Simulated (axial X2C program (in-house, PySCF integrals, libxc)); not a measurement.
# Run report: HsSi, relativistic diatomic calculation

- system: HsSi, single determinant with Ω = 1.
- method: PBE0, two-component X2C with atomic mean-field Coulomb and Gaunt terms, Hs dyall-cv3z, Si dyall-v3z (cores contracted) (axial X2C program (in-house, PySCF integrals, libxc))

## What the run reported

- outcome: not converged in a step after the SCF shown
- hardware: 1 thread of Arm Neoverse V1, 24 GiB of memory available, shared host
- wall time: 21 s
- peak memory: 0.82 GiB

## What went wrong

The SCF whose log is shown converged, but a later step did not. The run therefore gave no full result.

## The input
```
{"zs": [108, 14], "q": 0, "bas": ["dyall-cv3z", "dyall-v3z"], "levels": ["PBE0", "HF", "BP86"], "cc": true, "r0": 2.5, "thr": -2.0, "nmax": 90, "npts": 10, "nst": 2, "ntry": 6}
```

The line is the task of a batch: nuclear charges, charge, bases, the levels to run, a first guess of the distance and further settings. This report covers PBE0 with spin-orbit coupling. The log is that of the reference distance 2.203 Å.

Launched within a batch (the task file carries these settings):
```bash
python <driver script> task.json out
```

## The program's output
```
two-component X2C + atomic mean field  PBE0
basis functions 267  fitting functions 1240  grid points 5080
iter        total energy     max residual
   1     -43063.688961341     7.51e+01
   2     -43064.891477579     5.93e+01
   3     -43065.696902044     2.20e+00
   4     -43066.161656736     3.71e+00
   5     -43066.262720651     7.93e+00
   6     -43066.352855905     7.79e-01
   7     -43066.358694702     1.54e+00
   8     -43066.362420028     3.93e-01
   9     -43066.362912122     3.78e-01
  10     -43066.363123087     1.31e-01
  11     -43066.363168461     2.73e-02
  12     -43066.363185596     1.76e-02
  13     -43066.363191369     2.61e-02
  14     -43066.363193229     1.72e-02
  15     -43066.363194019     6.06e-03
  16     -43066.363194346     5.67e-03
  17     -43066.363194428     4.24e-03
  18     -43066.363194461     1.81e-03
  19     -43066.363194470     1.21e-03
  20     -43066.363194473     3.34e-04
  21     -43066.363194474     1.92e-04
  22     -43066.363194474     1.59e-04
  23     -43066.363194474     2.97e-05
  24     -43066.363194474     2.95e-05
  25     -43066.363194474     2.00e-05
converged
one-electron -58691.22233473  Coulomb 16005.53501434  exact exchange -168.78470315  xc functional -520.46946943  nuclear repulsion 363.19380069  atomic mean-field constant -54.61550218
```

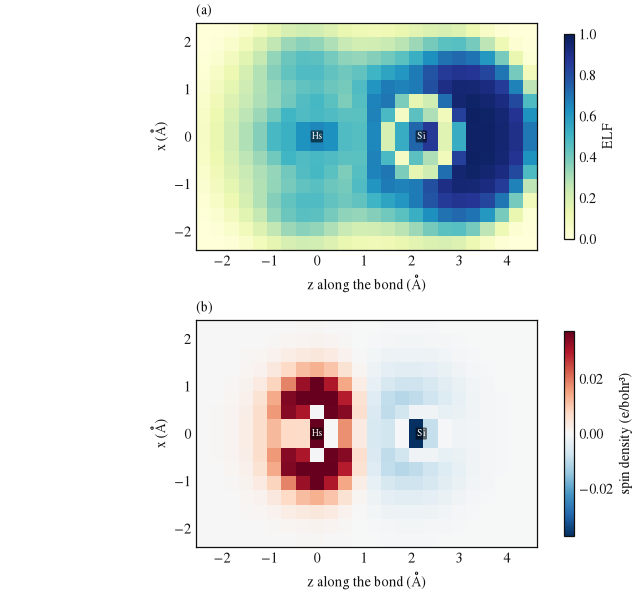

(a) electron localisation function; (b) spin density, in a plane that holds the axis, at 2.20 Å, on points 0.3 Å apart (one half computed, the other mirrored); the structure near the nuclei is finer than these points.

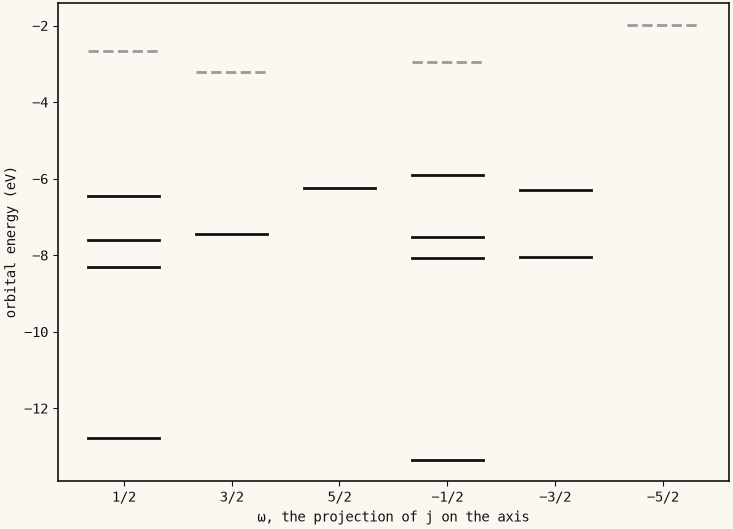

Orbital energies near the frontier at 2.20 Å, filled (solid) and empty (dashed). The highest filled spinor (−1/2; 62 % Hs d, 21 % Hs s) lies at −5.89 eV, the lowest empty one (3/2; 81 % Hs d, 14 % Si p) at −3.21 eV.
